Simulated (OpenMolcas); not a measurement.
# Single-point calculation, with input and output: N2O

The run: single-point calculation of N2O. Method and program: FNO-MP2/cc-pVQZ, RHF (OpenMolcas 26.06).

The geometry comes from this level: PBE0-D4/def2-TZVP.

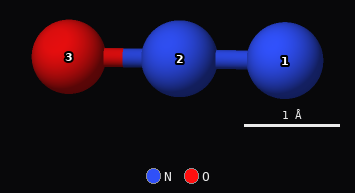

Figure 1. The input geometry (ball-and-stick view, seen on its broad side; atoms are numbered from 1 in the order of the input).

**The input**
```
>>> EXPORT MOLCAS_PRINT=2

&GATEWAY
  BasLib=$CurrDir
  Coord
  3
  angstrom
  N       -0.511700       1.001300      -0.167900
  N       -0.008400       0.016500      -0.002800
  O        0.520100      -1.017800       0.170700
  Basis=cc-pVQZ
  Group=NoSym
  RICD

&SEWARD

&SCF
  PrOrbitals=0

&MBPT2
  FNOMP2=0.6
  DoMP2
  Frozen=3
```

Machine: 1 thread of Arm Neoverse V1, 24 GiB of memory available, shared host.

Launch command:
```bash
export MOLCAS_MEM=1860
pymolcas job.input > job.log
```

**The program's output**
```
--- Start Module: gateway ---

                                              &GATEWAY

                       available to each process: 1.9 GB of memory, 1 thread

 Basis Set     1 Label: N.CC-PVQZ
 Basis set is read from library:.
 basistype.tbl is not found

 Basis Set     2 Label: O.CC-PVQZ
 Basis set is read from library:.
 basistype.tbl is not found

++    Symmetry information:
      ---------------------

                    Character Table for C1

                             E
                    a        1  x, y, xy, Rz, z, xz, Ry, yz, Rx, I
--

++    Basis set information:
      ----------------------

      Basis set label: N.CC-PVQZ.........

      Electronic valence basis set:
      ------------------
      Associated Effective Charge   7.000000 au
      Associated Actual Charge      7.000000 au
      Nuclear Model: Point charge

      Shell  nPrim  nBasis  Cartesian Spherical Contaminant
         s      12       5        X
         p       6       4        X
         d       3       3                 X
         f       2       2                 X
         g       1       1                 X

      Basis set label: O.CC-PVQZ.........

      Electronic valence basis set:
      ------------------
      Associated Effective Charge   8.000000 au
      Associated Actual Charge      8.000000 au
      Nuclear Model: Point charge

      Shell  nPrim  nBasis  Cartesian Spherical Contaminant
         s      12       5        X
         p       6       4        X
         d       3       3                 X
         f       2       2                 X
         g       1       1                 X
--

++    Molecular structure info:
      -------------------------

                    ************************************************
                    **** Cartesian Coordinates / bohr, angstrom ****
                    ************************************************

     Center  Label                x              y              z                     x              y              z
        1      N1              -0.966973       1.892183      -0.317285             -0.511700       1.001300      -0.167900
        2      N2              -0.015874       0.031180      -0.005291             -0.008400       0.016500      -0.002800
        3      O3               0.982847      -1.923363       0.322576              0.520100      -1.017800       0.170700

                    ***************************************
                    *    InterNuclear Distances / bohr    *
                    ***************************************

               1 N1            2 N2            3 O3
    1 N1       0.000000
    2 N2       2.113116        0.000000
    3 O3       4.332391        2.219275        0.000000

                    *******************************************
                    *    InterNuclear Distances / angstrom    *
                    *******************************************

               1 N1            2 N2            3 O3
    1 N1       0.000000
    2 N2       1.118213        0.000000
    3 O3       2.292602        1.174390        0.000000

                    **************************************
                    *    Valence Bond Angles / degree    *
                    **************************************
                          Atom centers                 Phi
                      1 N1       2 N2       3 O3       179.99
--

            Nuclear Potential Energy             61.34786172 au

--- Stop Module: gateway /rc=_RC_ALL_IS_WELL_ ---
--- Module gateway spent 1 second ---

--- Start Module: seward ---

                                              &SEWARD

                       available to each process: 1.9 GB of memory, 1 thread

               SEWARD will generate:
                  Multipole Moment integrals up to order  2
                  Kinetic Energy integrals
                  Nuclear Attraction integrals (point charge)
                  One-Electron Hamiltonian integrals
                  Velocity integrals
                  Orbital angular momentum around (  0.0445  -0.0871   0.0146 )
                  Velocity quadrupole around (  0.0445  -0.0871   0.0146 )
                  RI decomposed two-electron repulsion integrals stored Cholesky style
                   - acCD auxiliary basis
                   - CD Threshold:   1.00E-04

                   Integrals are discarded if absolute value <: 1.00E-14
                   Integral cutoff threshold is set to       <: 1.00E-16

            Nuclear Potential Energy             61.34786172 au

      Basis set specifications :
      Symmetry species         a
      Basis functions          165

--- Stop Module: seward /rc=_RC_ALL_IS_WELL_ ---
--- Module seward spent 5 seconds ---

--- Start Module: scf ---

                                                &SCF

                       available to each process: 1.9 GB of memory, 1 thread

++    Input section:
      --------------

      Header of the integral files:

      Cartesian coordinates in angstrom:
      -----------------------------------------------------
      No.  Label        X            Y            Z
      -----------------------------------------------------
       1   N1        -0.51170000   1.00130000  -0.16790000
       2   N2        -0.00840000   0.01650000  -0.00280000
       3   O3         0.52010000  -1.01780000   0.17070000
      -----------------------------------------------------
      Nuclear repulsion energy =   61.34786172
--

++    Orbital specifications:
      -----------------------

      Symmetry species               1
                                     a
      Frozen orbitals                0
      Occupied orbitals             11
      Secondary orbitals           154
      Deleted orbitals               0
      Total number of orbitals     165
      Number of basis functions    165
--

      Molecular charge                           0.000

++    Optimization specifications:
      ----------------------------

      SCF Algorithm: LK-RI/DF
      LK screening threshold:                     4.50E-02
      Local-Exchange (LK) algorithm.
       - the density matrix is decomposed
      The actual AO density is used
      Number of density matrices in core                 5
      Maximum number of NDDO SCF iterations            400
      Maximum number of HF SCF iterations              400
      Threshold for SCF energy change             1.00E-09
      Threshold for density matrix                1.00E-04
      Threshold for Fock matrix                   1.50E-04
      Threshold for linear dependence             1.00E-09
      Threshold at which DIIS is turned on        1.50E-01
      Maximum depth in the DIIS procedure                5
      Maximum depth in the BFGS Hessian update          30
      Threshold at which QNR/C2DIIS is turned on  7.50E-02
      Threshold for Norm(delta) (QNR/C2DIIS)      1.00E-03
      All orbitals punched on: SCFORB
--

      Input vectors read from INPORB
      Orbital file label: *Guess orbitals

++ Convergence information
                                   SCF        iterations: Energy and convergence statistics

Iter     Tot. SCF        One-elec.       Two-elec.     Energy      Max Dij or  Max Fij      DNorm      TNorm      AccCon     Time
         Energy          Energy          Energy        Change      Delta Norm                                                in Sec.
   1  -183.097204493  -367.735158573   123.290092364   0.00E+00    4.65E-01*   2.92E-01*    6.81E+00   1.72E+02   None         1.
   2  -183.438367686  -373.951854852   129.165625450  -3.41E-01*   2.36E-01*   1.88E-01*    7.82E+00   1.77E+02   EDIIS        1.
   3  -183.686196908  -370.898401666   125.864343043  -2.48E-01*   1.42E-01*   6.50E-02*    7.36E+00   1.75E+02   EDIIS        1.
   4  -183.733090744  -372.164952792   127.084000332  -4.69E-02*   2.18E-02*   2.79E-02*    7.45E+00   1.76E+02   c2DIIS       1.
   5  -183.764762731  -371.601087321   126.488462875  -3.17E-02*   2.53E-02*   8.41E-03*    7.42E+00   1.75E+02   QNRc2DIIS    1.
   6  -183.764847875  -371.715541750   126.602832160  -8.51E-05*   1.19E-02*   7.98E-03*    7.43E+00   1.75E+02   QNRc2DIIS    1.
   7  -183.765426252  -371.652548599   126.539260631  -5.78E-04*   1.84E-03*   1.07E-03*    7.43E+00   1.75E+02   QNRc2DIIS    1.
   8  -183.765431235  -371.658020394   126.544727444  -4.98E-06*   1.08E-03*   5.95E-04*    7.43E+00   1.75E+02   QNRc2DIIS    1.
   9  -183.765434889  -371.655589508   126.542292904  -3.65E-06*   2.56E-04    4.78E-05     7.43E+00   1.75E+02   QNRc2DIIS    1.
  10  -183.765434973  -371.655628730   126.542332041  -8.48E-08*   2.77E-05    7.97E-06     7.43E+00   1.75E+02   QNRc2DIIS    1.
  11  -183.765434975  -371.655810146   126.542513455  -1.84E-09*   6.09E-06    2.56E-06     7.43E+00   1.75E+02   QNRc2DIIS    1.
  12  -183.765434975  -371.655750912   126.542454221  -9.45E-11    1.62E-06    6.81E-07     7.43E+00   1.75E+02   QNRc2DIIS    1.

       Convergence after  12 Iterations
--

 *****************************************************************************************************************************
 *                                             SCF/KS-DFT Program, Final results                                             *
 *                                                       Final Results                                                       *
 *****************************************************************************************************************************

::    Total SCF energy                               -183.7654349754
      One-electron energy                            -371.6557509121
      Two-electron energy                             126.5424542214
      Nuclear repulsion energy                         61.3478617154
      Kinetic energy (interpolated)                   183.4910780550
      Virial theorem                                    1.0014952058
      Total spin, S(S+1)                                0.0000000000
      Total spin, S                                     0.0000000000
      Max non-diagonal density matrix element           0.0000013140
      Max non-diagonal Fock matrix element              0.0000002466

      No orbitals printed

++    Molecular charges:
      ------------------

      Mulliken charges per centre
      ---------------------------

                N1      N2      O3
      Total    7.0490  6.6328  8.3182

      N-E     -0.0490  0.3672 -0.3182

      Total electronic charge=   22.000000

      Total            charge=   -0.000000
--

++    Molecular properties:
      ---------------------

      Charge (e):
                      =   -0.0000
      Dipole Moment (debye):
      Origin of the operator (angstrom)=    0.0235   -0.0461    0.0077
                   X= -2.5235E-01               Y=  4.9396E-01               Z= -8.2915E-02           Total=  5.6084E-01
      Quadrupole Moment (debye*angstrom):
      Origin of the operator (angstrom)=    0.0235   -0.0461    0.0077
                  XX= -1.6109E+01              XY=  1.5641E+00              XZ= -2.6231E-01              YY= -1.8370E+01
                  YZ=  5.1331E-01              ZZ= -1.5395E+01
      In traceless form (debye*angstrom)
                  XX=  7.7417E-01              XY=  2.3462E+00              XZ= -3.9347E-01              YY= -2.6181E+00
                  YZ=  7.6997E-01              ZZ=  1.8440E+00
--

--- Stop Module: scf /rc=_RC_ALL_IS_WELL_ ---
--- Module scf spent 8 seconds ---

--- Start Module: mbpt2 ---

                                               &MBPT2

                       available to each process: 1.9 GB of memory, 1 thread

WARNING!
Default frozen orbitals as non valence orbitals is overwritten by user input.
Default values:   3

      Cartesian coordinates in angstrom:
      -----------------------------------------------------
      No.  Label        X            Y            Z
      -----------------------------------------------------
       1   N1        -0.51170000   1.00130000  -0.16790000
       2   N2        -0.00840000   0.01650000  -0.00280000
       3   O3         0.52010000  -1.01780000   0.17070000
      -----------------------------------------------------
      Nuclear repulsion energy =   61.34786172

      Contents of RUNFILE file:
      -------------------------

      Symmetry species                           1
                                                 a
      Number of basis functions                165
      Frozen occupied orbitals                   3
      Active occupied orbitals                   8
      Active external orbitals                 154
      Deleted external orbitals                  0

      Reference numbers of frozen occupied orbitals according to the original input sequence
      symmetry species 1                        1  2  3

      Energies of the active occupied orbitals

      symmetry species 1                    -1.621381     -1.429420     -0.832468     -0.768327     -0.768327
                                            -0.697034     -0.491576     -0.491576

      Energies of the active external orbitals

      symmetry species 1                     0.156055      0.156055      0.224328      0.308072      0.412049
                                             0.412654      0.412654      0.506359      0.506359      0.518384
                                             0.581256      0.676758      0.676758      0.729478      0.729478
                                             0.845853      1.023471      1.030249      1.030249      1.113849
                                             1.113849      1.164442      1.409825      1.433260      1.433260
                                             1.481267      1.481267      1.600072      1.730708      1.795113
                                             1.795113      2.034085      2.034085      2.245821      2.346908
                                             2.346908      2.401233      2.401233      2.553852      2.581099
                                             2.581099      2.682598      2.682598      2.841046      2.842512
                                             2.842512      2.859754      2.859754      3.000501      3.000501
                                             3.039010      3.112141      3.112141      3.163536      3.163536
                                             3.410725      3.500094      3.500094      3.521667      3.529732
                                             3.529732      3.725887      3.725887      4.096074      4.179696
                                             4.179696      4.304256      4.304256      4.438710      4.474380
                                             4.474380      4.825614      5.117605      5.117605      5.145392
                                             5.831302      5.831302      6.071469      6.607162      6.607162
                                             6.718070      6.894770      6.894770      7.219870      7.219870
                                             7.282484      7.282484      7.457068      7.457068      7.713964
                                             7.860389      7.860389      7.997091      7.997091      8.139251
                                             8.139251      8.384200      8.384200      8.445890      8.569432
                                             8.569432      8.640051      8.640051      8.868113      8.868113
                                             8.882319      8.882319      8.978841      9.122831      9.158315
                                             9.158315      9.228669      9.228669      9.309664      9.309664
                                             9.324571      9.447257      9.447257      9.591786      9.591786
                                             9.818773      9.818773      9.883429      9.883429     10.464592
                                            10.464592     10.917630     10.917630     11.104370     11.258948
                                            11.271482     11.271482     11.457425     11.475826     11.475826
                                            11.782569     11.782569     11.783781     11.783781     12.079953
                                            12.079953     12.265209     12.626099     12.626099     13.343566
                                            13.370484     13.370484     15.158873     15.158873     15.509920
                                            16.128930     32.748908     33.815325     43.134194

      ********************************************************************************************************
      *                                               Results                                                *
      ********************************************************************************************************

-------------------------------------------------------
 Start FNO-MP2 section
-------------------------------------------------------

 NOs specified:  60% of the total virtual space
 ------------------------------------------------------
    Symm.     Trace     (Full Dmat)     (Partial Dmat)
 ------------------------------------------------------
       1               0.473240E-01      0.471490E-01
 ------------------------------------------------------
   Sum :               0.473240E-01      0.471490E-01
 ------------------------------------------------------

 Secondary orbitals after selection:  92
 Deleted orbitals after selection:    62

 Energies of the active virtual orbitals

 symmetry species 1                          0.177508      0.177508      0.385608      0.544266      0.544266
                                             0.608764      0.639958      0.732244      0.732244      0.784056
                                             0.834708      0.841378      0.874951      1.173943      1.207784
                                             1.245366      1.245366      1.387463      1.387463      1.397874
                                             1.698732      1.751976      1.807460      2.296325      2.345227
                                             2.345227      2.556190      2.556190      2.643880      2.643880
                                             2.724218      2.762686      2.904746      2.904746      3.140912
                                             3.276530      3.292271      3.292271      3.457229      3.482573
                                             3.533921      3.688954      3.688954      3.789731      3.898896
                                             4.045413      4.140061      4.140061      4.152684      4.229235
                                             4.358721      4.358721      4.564885      4.564885      4.613595
                                             4.635349      4.706194      4.706194      5.205302      5.407048
                                             5.438662      5.705509      5.705509      5.710671      5.876991
                                             5.993211      6.133508      6.907378      6.907382      6.909977
                                             7.225735      7.225736      7.343405      7.774102      7.803180
                                             7.803181      7.819991      7.882846      8.109330      8.109330
                                             8.451161      8.771730      9.211646      9.290706      9.290765
                                             9.290777      9.530471     10.269462     10.393572     10.393572
                                            11.325538     11.677267

-------------------------------------------------------
 End FNO-MP2 section
-------------------------------------------------------

       SCF energy                           =     -183.7654349754 a.u.
       Second-order correlation energy      =       -0.6638627362 a.u.
       ( Opposite-Spin contribution         =       -0.4837036817 )
       ( Same-Spin contribution             =       -0.1761204336 )
       ( Truncation error estimate          =       -0.0040386209 )

       Total energy                         =     -184.4292977115 a.u.

       Reference weight ( Cref**2 )         =        0.83773

::    Total MBPT2 energy                             -184.4292977115

       Zeroth-order energy (E0)             =      -57.2229807540 a.u.

       Shanks-type energy S1(E)             =     -184.4327988131 a.u.

--- Stop Module: mbpt2 /rc=_RC_ALL_IS_WELL_ ---
--- Module mbpt2 spent 1 second ---

.##################.
.# Happy landing! #.
.##################.

    Timing: Wall=16.50 User=15.56 System=0.93
```

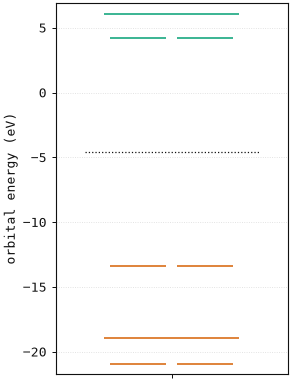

Figure 2. Orbital energies near the frontier (SCF reference); the dotted line parts filled from empty levels, and levels within 0.02 eV of each other stand side by side. Highest filled −13.38 eV, lowest empty 4.25 eV, 17.63 eV apart.

**Key numbers**

| quantity | value |
| --- | --- |
| outcome | converged |
| total energy | −184.429298 hartree |
| SCF energy | −183.765435 hartree |
| correlation energy | −0.663863 hartree |
| basis functions | 165 |
| HOMO of the SCF reference | −13.38 eV |
| LUMO of the SCF reference | 4.25 eV |
| wall time | 17 s |
| peak memory | 0.18 GiB |
